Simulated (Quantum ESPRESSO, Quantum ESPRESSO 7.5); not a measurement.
**2H-WSeTe, 1 layer: a series in biaxial strain**

Wanted: a table for 2H-WSeTe, 1 layer against biaxial strain, and what can be fitted to it.

Program: Quantum ESPRESSO 7.5. Level of theory: plane-wave DFT, PBE, GBRV ultrasoft pseudopotentials. Results are calculated unless marked as measured.

### Step 1. The structure

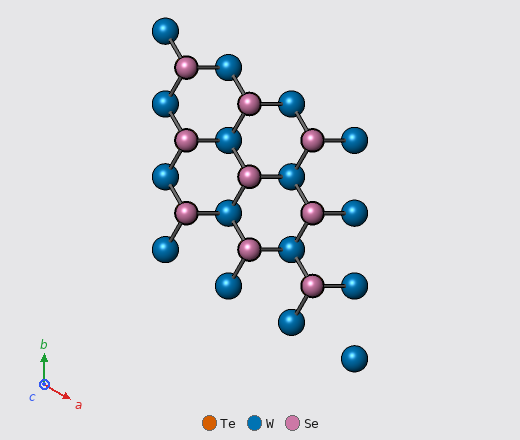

Start, viewed from above; tellurium orange, tungsten blue, selenium pink. 3×3×1 cells are drawn. Bonds to atoms that aren't drawn are left out. Some periodic images of atoms are drawn too.

The cell holds 3 atoms: 1 Te, 1 W and 1 Se. Its edges and angles: a = 3.435 Å, b = 3.435 Å, c = 18.858 Å, α = 90.0°, β = 90.0°, γ = 120.0°. It derives from WSeTe. Vacuum lies along c.

Set-up: Cell and atoms are first relaxed; each strained cell is then held and the atoms relax in it. A periodic run with 15 Å of vacuum in the starting cell and a dipole correction gives the vacuum levels, and bands follow along a path. The bands are repeated with spin-orbit coupling and fully relativistic files.

Members -2, -1, 0, 1 and 2 took the same steps and show in the table alone.

This sheet is a model structure: its symmetry is held, and its stability is not tested here.

### Step 2. Relaxing cell and ions of the reference

What the set-up leaves free in this member is relaxed.

ref.relax.in reads:

```
&control
  prefix = 'ref.relax'
  outdir = './out'
  pseudo_dir = './pseudo'
  nstep = 80
  forc_conv_thr = 0.0004
  calculation = 'vc-relax'
  etot_conv_thr = 1e-06
/
&system
  ibrav = 0
  nat = 3
  ntyp = 3
  ecutwfc = 50
  ecutrho = 250
  occupations = 'smearing'
  smearing = 'fd'
  degauss = 0.004
/
&electrons
  conv_thr = 1e-09
  mixing_beta = 0.4
  electron_maxstep = 120
  mixing_mode = 'plain'
/
&ions
/
&cell
  cell_dofree = '2Dxy'
  press_conv_thr = 0.3
/
ATOMIC_SPECIES
  Te  127.6000  te_pbe_v1.uspp.F.UPF
  W   183.8400  w_pbe_v1.2.uspp.F.UPF
  Se  78.9710  se_pbe_v1.uspp.F.UPF
CELL_PARAMETERS angstrom
  3.43500000000000 0.00000000000000 0.00000000000000
  -1.71750000000000 2.97479726199955 0.00000000000000
  0.00000000000000 0.00000000000000 18.85754675610717
ATOMIC_POSITIONS crystal
  Te  0.333333333300 0.666666666700 0.397718754035
  W   0.000000000000 0.000000000000 0.506849237077
  Se  0.333333333300 0.666666666700 0.602281245965
K_POINTS automatic
  12 12 1 0 0 0
```

Started as:

```console
$ OMP_NUM_THREADS=1 mpirun -n 4 pw.x -nk 4 -in ref.relax.in > ref.relax.out
```

What it wrote:

```text
Program PWSCF v.7.5 starts
[citation notice left out]

     Parallel version (MPI & OpenMP), running on       4 processor cores
     Number of MPI processes:                 4
     Threads/MPI process:                     1

     MPI processes distributed on     1 nodes
[...]
Current dimensions of program PWSCF are:
     Max number of different atomic species (ntypx) = 10
     Max number of k-points (npk) =  40000
     Max angular momentum in pseudopotentials (lmaxx) =  4
     Message from routine setup:
     using ibrav=0 with symmetry is DISCOURAGED, use correct ibrav instead

     K-points division:     npool     =       4
     Subspace diagonalization in iterative solution of the eigenvalue problem:
     a serial algorithm will be used

     G-vector sticks info
     --------------------
     sticks:   dense  smooth     PW     G-vecs:    dense   smooth      PW
     Sum         733     583    163                86855    62255    9945

     Using Slab Decomposition

     bravais-lattice index     =            0
     lattice parameter (alat)  =       6.4912  a.u.
     unit-cell volume          =    1300.3669 (a.u.)^3
     number of atoms/cell      =            3
     number of atomic types    =            3
     number of electrons       =        26.00
     number of Kohn-Sham states=           17
     kinetic-energy cutoff     =      50.0000  Ry
     charge density cutoff     =     250.0000  Ry
     scf convergence threshold =      1.0E-09
     mixing beta               =       0.4000
     number of iterations used =            8  plain     mixing
     energy convergence thresh.=      1.0E-06
     force convergence thresh. =      4.0E-04
     press convergence thresh. =      3.0E-01
     Exchange-correlation= SLA  PW   PBE  PBE
                           (   1   4   3   4   0   0   0)
     nstep                     =           80

     celldm(1)=   6.491209  celldm(2)=   0.000000  celldm(3)=   0.000000
     celldm(4)=   0.000000  celldm(5)=   0.000000  celldm(6)=   0.000000

     crystal axes: (cart. coord. in units of alat)
               a(1) = (   1.000000   0.000000   0.000000 )
               a(2) = (  -0.500000   0.866025   0.000000 )
               a(3) = (   0.000000   0.000000   5.489824 )

     reciprocal axes: (cart. coord. in units 2 pi/alat)
               b(1) = (  1.000000  0.577350 -0.000000 )
               b(2) = (  0.000000  1.154701  0.000000 )
               b(3) = (  0.000000 -0.000000  0.182155 )

     PseudoPot. # 1 for Te read from file:
     ./pseudo/te_pbe_v1.uspp.F.UPF
     Pseudo is Ultrasoft + core correction, Zval =  6.0
     Generated by new atomic code, or converted to UPF format
     Using radial grid of  891 points,  5 beta functions with:
                l(1) =   0
                l(2) =   0
                l(3) =   1
                l(4) =   1
                l(5) =   2
     Q(r) pseudized with  6 coefficients,  rinner =    1.800   1.800   1.800
                                                       1.800   1.800

     PseudoPot. # 2 for W  read from file:
     ./pseudo/w_pbe_v1.2.uspp.F.UPF
     Pseudo is Ultrasoft + core correction, Zval = 14.0
     Generated by new atomic code, or converted to UPF format
     Using radial grid of  923 points,  8 beta functions with:
                l(1) =   0
                l(2) =   0
                l(3) =   0
                l(4) =   1
                l(5) =   1
                l(6) =   2
                l(7) =   2
                l(8) =   3
     Q(r) pseudized with  6 coefficients,  rinner =    1.350   1.350   1.350
                                                       1.350   1.350   1.350
                                                       1.350

     PseudoPot. # 3 for Se read from file:
     ./pseudo/se_pbe_v1.uspp.F.UPF
     Pseudo is Ultrasoft + core correction, Zval =  6.0
     Generated by new atomic code, or converted to UPF format
     Using radial grid of  877 points,  6 beta functions with:
                l(1) =   0
                l(2) =   0
                l(3) =   1
                l(4) =   1
                l(5) =   2
                l(6) =   2
     Q(r) pseudized with  8 coefficients,  rinner =    1.300   1.300   1.300
                                                       1.300   1.300

     atomic species   valence    mass     pseudopotential
     Te                6.00   127.60000     Te( 1.00)
     W                14.00   183.84000     W ( 1.00)
     Se                6.00    78.97100     Se( 1.00)

      6 Sym. Ops. (no inversion) found

   Cartesian axes

     site n.     atom                  positions (alat units)
         1        Te     tau(   1) = (  -0.0000000   0.5773503   2.1834061  )
         2        W      tau(   2) = (   0.0000000   0.0000000   2.7825133  )
         3        Se     tau(   3) = (  -0.0000000   0.5773503   3.3064183  )

     number of k points=    19  Fermi-Dirac smearing, width (Ry)=  0.0040
                       cart. coord. in units 2pi/alat
        k(    1) = (   0.0000000   0.0000000   0.0000000), wk =   0.0138889
        k(    2) = (   0.0000000   0.0962250   0.0000000), wk =   0.0833333
        k(    3) = (   0.0000000   0.1924501   0.0000000), wk =   0.0833333
        k(    4) = (   0.0000000   0.2886751   0.0000000), wk =   0.0833333
        k(    5) = (   0.0000000   0.3849002   0.0000000), wk =   0.0833333
        k(    6) = (   0.0000000   0.4811252   0.0000000), wk =   0.0833333
        k(    7) = (   0.0000000  -0.5773503   0.0000000), wk =   0.0416667
        k(    8) = (   0.0833333   0.1443376   0.0000000), wk =   0.0833333
        k(    9) = (   0.0833333   0.2405626   0.0000000), wk =   0.1666667
        k(   10) = (   0.0833333   0.3367877   0.0000000), wk =   0.1666667
[...]
k(   19) = (   0.3333333   0.5773503   0.0000000), wk =   0.0277778

     Dense  grid:    86855 G-vectors     FFT dimensions: (  36,  36, 180)

     Smooth grid:    62255 G-vectors     FFT dimensions: (  30,  30, 162)

     Estimated max dynamical RAM per process >     229.05 MB

     Estimated total dynamical RAM >     852.57 MB

     Initial potential from superposition of free atoms

     starting charge      25.8994, renormalised to      26.0000

     negative rho (up, down):  6.325E-02 0.000E+00
     Starting wfcs are   21 randomized atomic wfcs

     total cpu time spent up to now is        1.7 secs

     per-process dynamical memory:    90.0 Mb

     Self-consistent Calculation

     iteration #  1     ecut=    50.00 Ry     beta= 0.40
     Davidson diagonalization with overlap
[...]
ewald contribution        =     269.33915880 Ry

     convergence has been achieved in   9 iterations

     negative rho (up, down):  6.841E-02 0.000E+00

     Forces acting on atoms (cartesian axes, Ry/au):

     atom    1 type  1   force =     0.00000000    0.00000000    0.03969774
     atom    2 type  2   force =     0.00000000   -0.00000000   -0.00355302
     atom    3 type  3   force =     0.00000000   -0.00000000   -0.03614472

     Total force =     0.053805     Total SCF correction =     0.000064

     Computing stress (Cartesian axis) and pressure

     negative rho (up, down):  6.841E-02 0.000E+00
          total   stress  (Ry/bohr**3)                   (kbar)     P=      -13.80
  -0.00003581   0.00000000  -0.00000000           -5.27        0.00       -0.00
   0.00000000  -0.00003581   0.00000000            0.00       -5.27        0.00
   0.00000000   0.00000000  -0.00020980            0.00        0.00      -30.86

     Energy error            =      1.0E-02 Ry
     Gradient error          =      4.0E-02 Ry/Bohr
     Cell gradient error     =      5.3E+00 kbar

     number of scf cycles    =   3
     number of bfgs steps    =   2

     enthalpy           old  =    -229.2853565418 Ry
     enthalpy           new  =    -229.2955135303 Ry

     CASE: enthalpy          _new < enthalpy          _old

     new trust radius        =       0.1401715199 bohr
     new conv_thr            =       0.0000000010 Ry

     new unit-cell volume =   1270.54544 a.u.^3 (   188.27541 Ang^3 )
     density =      3.44332 g/cm^3

CELL_PARAMETERS (angstrom)
   3.395383929   0.000000000   0.000000000
  -1.697691964   2.940488738   0.000000000
   0.000000000   0.000000000  18.857546756

ATOMIC_POSITIONS (crystal)
Te               0.3333333333        0.6666666667        0.4063662077
W               -0.0000000000       -0.0000000000        0.5070889710
Se               0.3333333333        0.6666666667        0.5933940584

[...]
NEW-OLD atomic charge density approx. for the potential
     New effective cutoffs (rho, wfc):  255.56   51.17

     negative rho (up, down):  6.801E-02 0.000E+00

     total cpu time spent up to now is       54.8 secs

     per-process dynamical memory:   135.0 Mb

[...]
!    total energy              =    -229.30017329 Ry
[...]
Total force =     0.008567     Total SCF correction =     0.000063
[...]
number of bfgs steps    =   3
[...]
new trust radius        =       0.0186089564 bohr
[...]
!    total energy              =    -229.30050461 Ry
[...]
Total force =     0.003831     Total SCF correction =     0.000025
[...]
number of bfgs steps    =   4
[...]
new trust radius        =       0.0167758153 bohr
[...]
!    total energy              =    -229.30074433 Ry
[...]
Total force =     0.006130     Total SCF correction =     0.000016
[...]
number of bfgs steps    =   5
[...]
new trust radius        =       0.0184533968 bohr
[...]
!    total energy              =    -229.30096998 Ry
[...]
Total force =     0.006585     Total SCF correction =     0.000008
[...]
number of bfgs steps    =   6
[...]
new trust radius        =       0.0276800952 bohr
[...]
!    total energy              =    -229.30119988 Ry
[...]
Total force =     0.004699     Total SCF correction =     0.000011
[...]
number of bfgs steps    =   7
[...]
new trust radius        =       0.0181036016 bohr
[...]
!    total energy              =    -229.30125852 Ry
[...]
Total force =     0.001471     Total SCF correction =     0.000013
[...]
number of bfgs steps    =   8
[...]
new trust radius        =       0.0016836336 bohr
[...]
!    total energy              =    -229.30126027 Ry
[...]
Total force =     0.000460     Total SCF correction =     0.000008
[...]
number of bfgs steps    =   9
[...]
new trust radius        =       0.0006332334 bohr
[...]
Self-consistent Calculation

     iteration #  1     ecut=    50.00 Ry     beta= 0.40
     Davidson diagonalization with overlap
     ethr =  1.00E-06,  avg # of iterations =  2.0

     Threshold (ethr) on eigenvalues was too large:
     Diagonalizing with lowered threshold

     Davidson diagonalization with overlap
     ethr =  1.95E-10,  avg # of iterations =  5.4

     negative rho (up, down):  6.750E-02 0.000E+00

     total cpu time spent up to now is      166.8 secs

     total energy              =    -229.30126045 Ry
     estimated scf accuracy    <       0.00000010 Ry

[...]
iteration #  7     ecut=    50.00 Ry     beta= 0.40
[...]
negative rho (up, down):  6.750E-02 0.000E+00

[...]
End of self-consistent calculation

          k = 0.0000 0.0000 0.0000 (  7839 PWs)   bands (ev):

   -73.4924 -37.7035 -37.6254 -37.6254 -13.4611 -11.9908  -5.2793  -1.7071
    -1.6733  -1.6733  -0.3151  -0.3151   0.3453   3.3522   3.3522   4.0399
     4.0399

          k =-0.0000 0.0961 0.0000 (  7817 PWs)   bands (ev):

   -73.4921 -37.7017 -37.6348 -37.6276 -13.3759 -11.9179  -5.1588  -2.0763
    -1.6325  -1.6190  -0.4548  -0.4370   0.3356   3.0852   3.3957   3.4814
     3.9638

          k =-0.0000 0.1922 0.0000 (  7771 PWs)   bands (ev):

   -73.4911 -37.6969 -37.6605 -37.6338 -13.1365 -11.7006  -4.8198  -2.7060
    -1.9666  -1.5401  -0.7697  -0.6385   0.1642   2.5773   2.9979   3.2078
     4.0746

          k =-0.0000 0.2883 0.0000 (  7761 PWs)   bands (ev):

   -73.4898 -37.6957 -37.6900 -37.6421 -12.7934 -11.3462  -4.3719  -3.4454
    -2.6711  -1.6631  -1.1014  -0.5872  -0.2108   2.2152   2.8623   3.1936
     4.3372

          k =-0.0000 0.3843 0.0000 (  7748 PWs)   bands (ev):

   -73.4885 -37.7304 -37.6835 -37.6505 -12.4310 -10.8865  -4.5284  -3.6915
    -3.4401  -1.9198  -1.3223  -0.4965  -0.3433   2.2760   2.6387   3.5936
     4.5238

          k =-0.0000 0.4804 0.0000 (  7760 PWs)   bands (ev):

   -73.4876 -37.7557 -37.6787 -37.6566 -12.1524 -10.4319  -5.2374  -4.1224
    -3.3480  -2.1183  -1.4119  -0.4665  -0.1479   2.5386   2.5886   3.8233
     4.6101

[...]
the Fermi energy is     1.1954 ev

!    total energy              =    -229.30126050 Ry
     estimated scf accuracy    <          4.8E-12 Ry
     smearing contrib. (-TS)   =      -0.00000002 Ry
     internal energy E=F+TS    =    -229.30126048 Ry

     The total energy is F=E-TS. E is the sum of the following terms:
     one-electron contribution =    -833.26767621 Ry
     hartree contribution      =     417.36210844 Ry
     xc contribution           =     -85.40696282 Ry
     ewald contribution        =     272.01127012 Ry

     convergence has been achieved in   7 iterations

     negative rho (up, down):  6.750E-02 0.000E+00

     Forces acting on atoms (cartesian axes, Ry/au):

     atom    1 type  1   force =     0.00000000    0.00000000   -0.00000196
     atom    2 type  2   force =    -0.00000000    0.00000000    0.00000131
     atom    3 type  3   force =     0.00000000    0.00000000    0.00000065

     Total force =     0.000002     Total SCF correction =     0.000011
     SCF correction compared to forces is large: reduce conv_thr to get better values

     Computing stress (Cartesian axis) and pressure

     negative rho (up, down):  6.750E-02 0.000E+00
          total   stress  (Ry/bohr**3)                   (kbar)     P=       -0.19
  -0.00000004   0.00000000   0.00000000
```

The job ended after 3.4 min (4 MPI ranks of Arm Neoverse V2, shared host; peak memory 1.1 GiB; 14 min of CPU time).

Relaxation path:

| step | energy less that of the first step (eV) | largest force (eV/Å) | volume (Å³) |
| --- | --- | --- | --- |
| 1 | 0.0000 | 2.2357 | 192.69 |
| 2 | -0.1793 | 1.6465 | 191.24 |
| 3 | -0.3175 | 1.0207 | 189.81 |
| 4 | -0.3809 | 0.1772 | 188.28 |
| 5 | -0.3854 | 0.0804 | 188.98 |
| 6 | -0.3886 | 0.1222 | 189.87 |
| 7 | -0.3917 | 0.1377 | 190.85 |
| 8 | -0.3948 | 0.0976 | 192.33 |
| 9 | -0.3956 | 0.0274 | 193.29 |
| 10 | -0.3957 | 0.0085 | 193.30 |
| 11 | -0.3957 | 0.0001 | 193.26 |
| 12 | -0.3958 | 0.0001 | 193.26 |

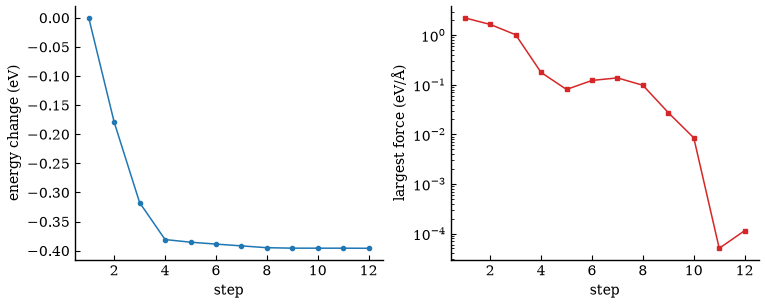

Energy and largest force along the relaxation.

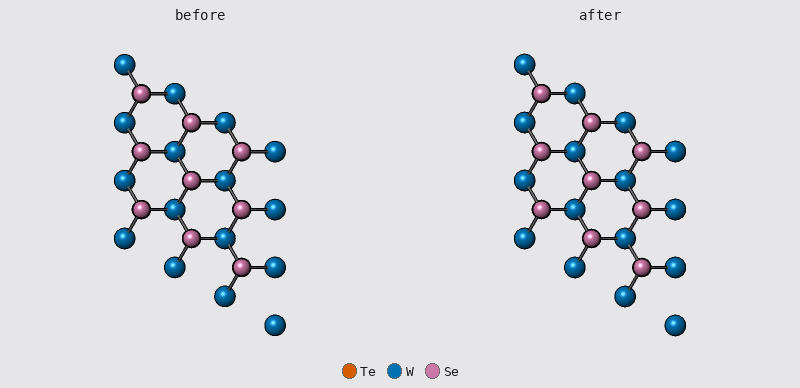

Before and after, at one scale. Bonds to atoms that aren't drawn are left out.

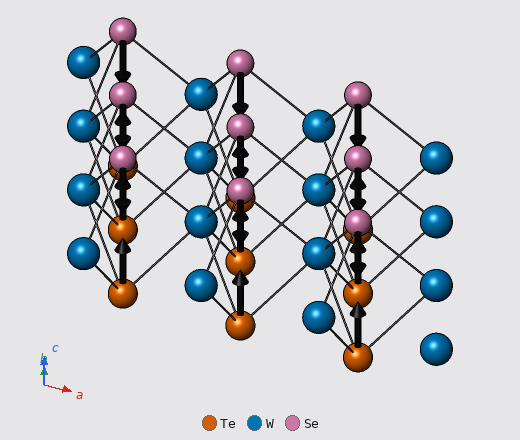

Displacements in the relaxation, exaggerated, measured against the changing cell; the longest in the cell stands for 0.18 Å. Bonds to atoms that aren't drawn are left out. 3×3×1 cells are drawn. Some periodic images of atoms are drawn too.

| cell as run | before | after | change |
| --- | --- | --- | --- |
| a (Å) | 3.435 | 3.440 | +0.1 % |
| b (Å) | 3.435 | 3.440 | +0.1 % |

The atoms that moved most (Å, along periodic axes as changes of fractional coordinates times the final cell, across vacuum about the mean position):

| atom | dx | dy | dz | length |
| --- | --- | --- | --- | --- |
| Se3 | 0.000 | 0.000 | -0.176 | 0.176 |
| Te1 | 0.000 | 0.000 | 0.175 | 0.175 |

Final coordinates:

```xyz
3
Lattice="3.4401 0.0000 0.0000 -1.7200 2.9792 0.0000 0.0000 0.0000 18.8575" Properties=species:S:1:pos:R:3
Te    0.0000    1.9861    7.6755
W     0.0000    0.0000    9.5586
Se    0.0000    1.9861   11.1814
```

 The last row is no step: it is a fresh SCF in the final cell with a new plane-wave basis, -0 meV from the row before.

Read from the output:

```
free energy  : -3119.8028 eV
Fermi energy : 1.195 eV
```

(Continued in part 2 of 8.)

[Logs are printed without paths, hosts, clocks, repeated set-up lines and the standing remarks that a program may print on its own settings, such as how far it seeks lower states.]

[Hosts, paths, dates, database ids (printed as entryN), source tags and the programs' standing remarks are cut or masked in the printed files.]

[Maps of the electrostatic potential energy from the unnamed code leave out the sawtooth potential of an applied field or a dipole correction, so their vacuum need not be flat; planar profiles and work functions include it.]
